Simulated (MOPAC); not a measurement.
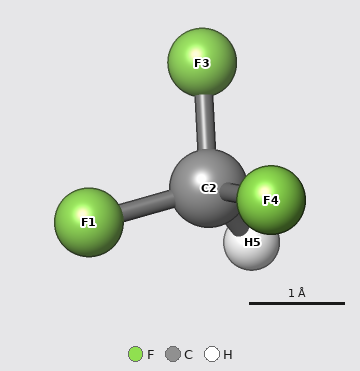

Figure 1. The structure (ball-and-stick view, seen at a tilt; atoms are numbered from 1 in the order of the input). Bond lengths as drawn: C–F 1.34 Å and C–H 1.11 Å.

**Run report: CHF₃, frequency calculation**

CHF₃, SMILES FC(F)F, computed with PM6-D3, closed shell, dispersion D3 (MOPAC 23.2.5).

The geometry was optimised with PM6-D3.

## Input file (calc.mop)
```
singlet thermo(200,600,200) force pm6-d3 threads=1 aux(precision=6)
CHF3 frequencies

F -0.668361 1 -0.359563 1 1.061801 1
C 0.033444 1 0.114511 1 0.021447 1
F 1.012474 1 -0.784486 1 -0.159754 1
F -0.776511 1 -0.054816 1 -1.034353 1
H 0.393144 1 1.155594 1 0.154358 1
```

Machine: 1 thread of Intel Xeon (Granite Rapids), 64 GiB of memory available, shared host.

Command:
```bash
mopac calc.mop
```

## Output
```
MOPAC v23.2.5
PM6-D3 CALCULATION RESULTS

 *  PM6-D3     - CORRECT DISPERSION USING D3 METHOD
 *  SINGLET    - SPIN STATE DEFINED AS A SINGLET
 *  FORCE      - FORCE CALCULATION SPECIFIED
 *  THREADS=1  - MULTI-THREADING NOT USED
 *  AUX        - OUTPUT AUXILIARY INFORMATION
 *  THERMO     - THERMODYNAMIC QUANTITIES TO BE CALCULATED
singlet thermo(200,600,200) force pm6-d3 threads=1 aux(precision=6)
 CHF3 frequencies

   ATOM   CHEMICAL          X               Y               Z
  NUMBER   SYMBOL      (ANGSTROMS)     (ANGSTROMS)     (ANGSTROMS)

     1       F         -0.66836100  *  -0.35956300  *   1.06180100  *
     2       C          0.03344400  *   0.11451100  *   0.02144700  *
     3       F          1.01247400  *  -0.78448600  *  -0.15975400  *
     4       F         -0.77651100  *  -0.05481600  *  -1.03435300  *
     5       H          0.39314400  *   1.15559400  *   0.15435800  *

          CARTESIAN COORDINATES

    NO.       ATOM           X           Y           Z

     1         F         -0.6684     -0.3596      1.0618
     2         C          0.0334      0.1145      0.0214
     3         F          1.0125     -0.7845     -0.1598
     4         F         -0.7765     -0.0548     -1.0344
     5         H          0.3931      1.1556      0.1544

           Empirical Formula: C H F3  =     5 atoms

      MOLECULAR POINT GROUP   :   C3v

 SINGLET STATE CALCULATION

      RHF CALCULATION, NO. OF DOUBLY OCCUPIED LEVELS = 13

          HEAT OF FORMATION =    -163.154727 KCALS/MOLE

          CARTESIAN COORDINATE DERIVATIVES

   NUMBER  ATOM         X            Y            Z

     1       F     -0.022986     0.009675    -0.015682
     2       C      0.032725    -0.015777     0.051679
     3       F     -0.009202    -0.016156     0.007521
     4       F      0.003515     0.023733    -0.032357
     5       H     -0.004052    -0.001476    -0.011161

 DIPOLE           X         Y         Z       TOTAL
 POINT-CHG.     0.921    -1.188    -1.680     2.254
 HYBRID        -0.116     0.150     0.212     0.285
 SUM            0.804    -1.038    -1.468     1.970

          GRADIENT NORM =   0.08382

          MOLECULAR WEIGHT =   70.01

          ROTATIONAL CONSTANTS IN CM(-1)

          A =    0.35028216   B =    0.35023063   C =    0.19726661

           PRINCIPAL MOMENTS OF INERTIA IN UNITS OF 10**(-40)*GRAM-CM**2

          A =       79.9149   B =       79.9266   C =      141.9031

          ORIENTATION OF MOLECULE IN FORCE CALCULATION

    NO.       ATOM         X         Y         Z

     1          F      -1.1659   -0.2267   -0.3204
     2          C       0.1756   -0.2267   -0.3204
     3          F       0.5106    1.0723   -0.3204
     4          F       0.5109   -0.6592    0.9043
     5          H       0.6286   -0.8115   -1.1473

    FIRST DERIVATIVES WILL BE USED IN THE CALCULATION OF SECOND DERIVATIVES

          ESTIMATED TIME TO COMPLETE CALCULATION =        0.00 SECONDS

    FOR POINT-GROUP C3v  THERE ARE   6 UNIQUE SYMMETRY FUNCTIONS.

 STEP:   1 TIME =     0.01 SECS, INTEGRAL =      0.01 TIME LEFT: 172799.99
 STEP:   2 TIME =     0.00 SECS, INTEGRAL =      0.01 TIME LEFT: 172799.99
 STEP:   3 TIME =     0.00 SECS, INTEGRAL =      0.01 TIME LEFT: 172799.99
 STEP:   4 TIME =     0.00 SECS, INTEGRAL =      0.01 TIME LEFT: 172799.99
 STEP:   5 TIME =     0.00 SECS, INTEGRAL =      0.01 TIME LEFT: 172799.99
 STEP:   6 TIME =     0.00 SECS, INTEGRAL =      0.01 TIME LEFT: 172799.99
 STEP:   7                       INTEGRAL =      0.01 TIME LEFT: 172799.99
 STEP:   8                       INTEGRAL =      0.01 TIME LEFT: 172799.99
 STEP:   9                       INTEGRAL =      0.01 TIME LEFT: 172799.99
 STEP:  10                       INTEGRAL =      0.01 TIME LEFT: 172799.99
 STEP:  11                       INTEGRAL =      0.01 TIME LEFT: 172799.99
 STEP:  12                       INTEGRAL =      0.01 TIME LEFT: 172799.99
 STEP:  13 TIME =     0.00 SECS, INTEGRAL =      0.01 TIME LEFT: 172799.99
 STEP:  14 TIME =     0.00 SECS, INTEGRAL =      0.01 TIME LEFT: 172799.99
 STEP:  15 TIME =     0.01 SECS, INTEGRAL =      0.02 TIME LEFT: 172799.98

(To convert to Hartree/Bohr^2, multiply by (10^(-21) x N x a0^2)/(4.184 x 627.51) =  0.0642)

           FORCE MATRIX IN MILLIDYNES/ANGSTROM

                  F  1       C  2       F  3       F  4       H  5
 ------------------------------------------------------------------
     F    1   8.057799
     C    2   5.912737  14.450974
     F    3   1.456444   5.916479   8.057799
     F    4   1.454955   5.917838   1.454955   8.057799
     H    5   0.636200   3.118563   0.636873   0.636344   3.971873

          HEAT OF FORMATION =    -163.154727 KCALS/MOLE

          ZERO POINT ENERGY      14.523 KCAL/MOL

           NORMAL COORDINATE ANALYSIS (Total motion = 1 Angstrom)

   Root No.       1         2         3         4         5         6         7         8

                 1 E       1 E       1 A1      2 E       2 E       2 A1      3 E       3 E

                 454.4     454.4     608.8    1115.2    1115.2    1191.7    1299.1    1299.1

           1   -0.1196   -0.0669   -0.1190   -0.0551   -0.0214    0.1513   -0.0557   -0.1386
           2   -0.1466    0.1397   -0.0683    0.0089    0.0115   -0.0031   -0.0060   -0.0024
           3   -0.0072   -0.1608   -0.0965    0.0183    0.0014   -0.0044    0.0007   -0.0071
           4   -0.1154   -0.0645   -0.1070    0.0107    0.0042   -0.1208    0.1272    0.3165
           5    0.0279   -0.1199    0.1381   -0.0010    0.0106    0.1559    0.3106   -0.0341
           6   -0.0829    0.0495    0.1952    0.0066   -0.0052    0.2204   -0.1500    0.1976
           7    0.1860   -0.0949    0.0958    0.0068   -0.0038   -0.0348   -0.0400   -0.0101
           8   -0.0499   -0.1171    0.0981   -0.0110   -0.0591   -0.1473   -0.1400   -0.0182
           9    0.1380    0.0828   -0.0965    0.0026   -0.0181   -0.0044    0.0066   -0.0025
          10    0.0166    0.2082    0.0959    0.0024    0.0074   -0.0348    0.0215   -0.0358
          11    0.1765    0.0637   -0.1237    0.0063    0.0022    0.0449   -0.0351    0.0404
          12   -0.0711    0.0424    0.0604   -0.0490    0.0391   -0.1404    0.0802   -0.1056
          13   -0.1896   -0.1060   -0.0959    0.7365    0.2856   -0.1021   -0.1177   -0.2931
          14    0.0458   -0.1971    0.1238   -0.0665    0.7290    0.1317   -0.2877    0.0316
          15   -0.1363    0.0813    0.1750    0.4506   -0.3591    0.1862    0.1389   -0.1830

   Root No.       9

                 3 A1

                2620.8

           1    0.0015
           2   -0.0007
           3   -0.0011
           4    0.0283
           5   -0.0365
           6   -0.0516
           7    0.0004
           8   -0.0016
           9   -0.0011
          10    0.0004
          11   -0.0005
          12   -0.0018
          13   -0.3778
          14    0.4875
          15    0.6893

           MASS-WEIGHTED COORDINATE ANALYSIS (NORMAL COORDINATES)

   Root No.       1         2         3         4         5         6         7         8

                 1 E       1 E       1 A1      2 E       2 E       2 A1      3 E       3 E

                 454.4     454.4     608.8    1115.2    1115.2    1191.7    1299.1    1299.1

           1   -0.3142   -0.1761   -0.3290   -0.2570   -0.1004    0.4240   -0.1582   -0.3859
           2   -0.3858    0.3666   -0.1889    0.0413    0.0539   -0.0087   -0.0170   -0.0066
           3   -0.0184   -0.4225   -0.2670    0.0855    0.0067   -0.0124    0.0019   -0.0199
           4   -0.2411   -0.1350   -0.2353    0.0398    0.0155   -0.2691    0.2872    0.7008
           5    0.0585   -0.2505    0.3037   -0.0036    0.0396    0.3473    0.7010   -0.0758
           6   -0.1735    0.1032    0.4293    0.0244   -0.0195    0.4910   -0.3385    0.4377
           7    0.4891   -0.2488    0.2651    0.0318   -0.0177   -0.0974   -0.1135   -0.0282
           8   -0.1310   -0.3078    0.2714   -0.0511   -0.2771   -0.4127   -0.3975   -0.0505
           9    0.3624    0.2179   -0.2670    0.0123   -0.0849   -0.0124    0.0188   -0.0069
          10    0.0432    0.5470    0.2651    0.0113    0.0345   -0.0975    0.0611   -0.0999
          11    0.4639    0.1678   -0.3422    0.0293    0.0104    0.1258   -0.0996    0.1127
          12   -0.1871    0.1112    0.1670   -0.2288    0.1830   -0.3933    0.2275   -0.2942
          13   -0.1147   -0.0642   -0.0611    0.7911    0.3091   -0.0659   -0.0770   -0.1880
          14    0.0278   -0.1192    0.0789   -0.0721    0.7874    0.0850   -0.1881    0.0203
          15   -0.0826    0.0491    0.1115    0.4845   -0.3875    0.1202    0.0908   -0.1174

   Root No.       9

                 3 A1

                2620.8

           1    0.0066
           2   -0.0034
           3   -0.0048
           4    0.1021
           5   -0.1318
           6   -0.1864
           7    0.0016
           8   -0.0072
           9   -0.0048
          10    0.0016
          11   -0.0021
          12   -0.0084
          13   -0.3954
          14    0.5103
          15    0.7215

          DESCRIPTION OF VIBRATIONS

 VIBRATION          2    1E          ATOM PAIR     ENERGY CONTRIBUTION    RADIAL
 FREQUENCY           454.40         F 3 -- F 4         +16.6% ( 87.6%)     23.2%
 TRANSITION DIPOLE   0.7822         F 1 -- F 3         +16.6% ( 87.6%)     25.4%
 TRAVEL (Ang.)       0.1668         F 1 -- F 4         +16.5% ( 87.4%)    100.0%
 REDUCED MASS        5.3312         F 1 -- C 2         +15.1% ( 83.6%)      0.3%
 EFFECTIVE MASS     19.0982         C 2 -- F 4         +14.9% ( 83.0%)      0.3%
 FORCE CONSTANT      0.6486         C 2 -- H 5         +11.6% ( 73.3%)      0.0%

 VIBRATION          3    1A1         ATOM PAIR     ENERGY CONTRIBUTION    RADIAL
 FREQUENCY           608.82         C 2 -- F 4         +18.5% (102.3%)      1.2%
 TRANSITION DIPOLE   1.3848         F 1 -- C 2         +18.5% (102.3%)      1.2%
 TRAVEL (Ang.)       0.1672         C 2 -- F 3         +18.5% (102.3%)      1.2%
 REDUCED MASS        3.9641         C 2 -- H 5         +13.2% ( 86.6%)    100.0%
 EFFECTIVE MASS     18.9392         F 1 -- F 3         +10.5% ( 77.0%)    100.0%
 FORCE CONSTANT      0.8657         F 3 -- F 4         +10.5% ( 77.0%)    100.0%
                            F 1 -- F 4         +10.5% ( 77.0%)    100.0%

 VIBRATION          5    2E          ATOM PAIR     ENERGY CONTRIBUTION    RADIAL
 FREQUENCY          1115.22         C 2 -- H 5         +79.0% ( 89.2%)      0.0%
 TRANSITION DIPOLE   0.1011         C 2 -- F 3          +5.5% ( 23.5%)     93.9%
 TRAVEL (Ang.)       0.2568         F 3 -- F 4          +5.3% ( 23.2%)      4.1%
 REDUCED MASS        0.9167         F 1 -- F 3          +4.5% ( 21.2%)     15.1%
 EFFECTIVE MASS      2.7373
 FORCE CONSTANT      0.6717

 VIBRATION          6    2A1         ATOM PAIR     ENERGY CONTRIBUTION    RADIAL
 FREQUENCY          1191.72         C 2 -- F 4         +22.2% ( 75.6%)     55.8%
 TRANSITION DIPOLE   1.4459         F 1 -- C 2         +22.2% ( 75.6%)     55.8%
 TRAVEL (Ang.)       0.1173         C 2 -- F 3         +22.2% ( 75.6%)     55.8%
 REDUCED MASS        4.1097         C 2 -- H 5          +9.9% ( 50.4%)    100.0%
 EFFECTIVE MASS     15.8161
 FORCE CONSTANT      3.4388

 VIBRATION          8    3E          ATOM PAIR     ENERGY CONTRIBUTION    RADIAL
 FREQUENCY          1299.10         F 1 -- C 2         +27.8% ( 86.5%)     84.6%
 TRANSITION DIPOLE   2.8889         C 2 -- F 4         +25.2% ( 82.3%)     71.2%
 TRAVEL (Ang.)       0.0904         C 2 -- H 5         +21.2% ( 75.6%)      0.0%
 REDUCED MASS        6.3466         C 2 -- F 3         +18.2% ( 70.0%)      3.4%
 EFFECTIVE MASS     13.1224
 FORCE CONSTANT      6.3107

 VIBRATION          9    3A1         ATOM PAIR     ENERGY CONTRIBUTION    RADIAL
 FREQUENCY          2620.80         C 2 -- H 5         +97.0% (100.0%)    100.0%
 TRANSITION DIPOLE   0.6239         C 2 -- F 4          +1.0% ( 10.2%)     15.6%
 TRAVEL (Ang.)       0.1661         C 2 -- F 3          +1.0% ( 10.2%)     15.6%
 REDUCED MASS        0.9323         F 1 -- C 2          +1.0% ( 10.2%)     15.6%
 EFFECTIVE MASS      1.3787
 FORCE CONSTANT      3.7729

      SYMMETRY NUMBER FOR POINT-GROUP C3v =  3

          SYSTEM IS A GROUND STATE

 CHF3 frequencies

          MOLECULE IS NOT LINEAR

          THERE ARE  9 GENUINE VIBRATIONS IN THIS SYSTEM
          THIS THERMODYNAMICS CALCULATION IS LIMITED TO
          MOLECULES WHICH HAVE NO INTERNAL ROTATIONS

                    CALCULATED THERMODYNAMIC PROPERTIES
                                          *
   TEMP. (K)   PARTITION FUNCTION   H.O.F.    ENTHALPY  HEAT CAPACITY ENTROPY
                                   KCAL/MOL   CAL/MOLE    CAL/K/MOL  CAL/K/MOL

 298.00  VIB.     0.1359D+01                   477.5339     4.7545     2.2123
         ROT.     0.1132D+05                   888.2803     2.9808    21.5302
         INT.     0.1539D+05                  1365.8142     7.7353    23.7425
         TRA.     0.5664D+27                  1480.4672     4.9680    38.6532
         TOT.                     -163.155    2846.2813    12.7034    62.3957

 200.00  VIB.     0.1095D+01                   128.2413     2.3779     0.8225
         ROT.     0.6224D+04                   596.1613     2.9808    20.3415
         INT.     0.6819D+04                   724.4025     5.3587    21.1639
         TRA.     0.3114D+27                   993.6021     4.9680    36.6720
         TOT.                     -164.283    1718.0047    10.3267    57.8360

 400.00  VIB.     0.1863D+01                  1084.8538     7.1069     3.9480
         ROT.     0.1761D+05                  1192.3226     2.9808    22.4076
         INT.     0.3279D+05                  2277.1764    10.0877    26.3556
         TRA.     0.8808D+27                  1987.2043     4.9680    40.1156
         TOT.                     -161.737    4264.3806    15.0558    66.4713

 600.00  VIB.     0.3971D+01                  2882.1544    10.6027     7.5438
         ROT.     0.3234D+05                  1788.4838     2.9808    23.6162
         INT.     0.1284D+06                  4670.6382    13.5835    31.1600
         TRA.     0.1618D+28                  2980.8064     4.9680    42.1300
         TOT.                     -158.350    7651.4446    18.5516    73.2900

   *: NOTE: HEATS OF FORMATION ARE RELATIVE TO THE
            ELEMENTS IN THEIR STANDARD STATE AT 298K
              (=  Standard Enthalpy of Formation).

            Hvib:  Zero-point energy is not included.
                   frequencies of less than zero cm-1 are not included.
            Hrot = (3/2)RT
            Htra = (3/2)RT + pV = (5/2)RT

            Heat capacity is Cp, not Cv

           FORCE CONSTANT IN CARTESIAN COORDINATES (Millidynes/A)

    ATOM   CHEMICAL       X               Y               Z
   NUMBER   SYMBOL  FORCE CONSTANT  FORCE CONSTANT  FORCE CONSTANT

      1       F        7.954302        0.875587        0.826480
      2       C        8.359531        8.347916        8.318882
      3       F        1.416416        7.413444        0.826507
      4       F        1.417057        1.744416        6.494894
      5       H        1.218193        1.568860        2.445410

 *                    *
 * JOB ENDED NORMALLY *
 *                    *

 TOTAL JOB TIME:             0.02 SECONDS

 == MOPAC DONE ==
```

## Key numbers

```tsv
quantity	value
outcome	converged
heat of formation	−163.15 kcal/mol
basis functions	17
zero-point energy	0.023143 hartree
wavenumbers, lowest and highest	454 and 2621 cm⁻¹
peak memory	0.083 GiB
```

## Notes

MOPAC's energies along a path are heats of formation.
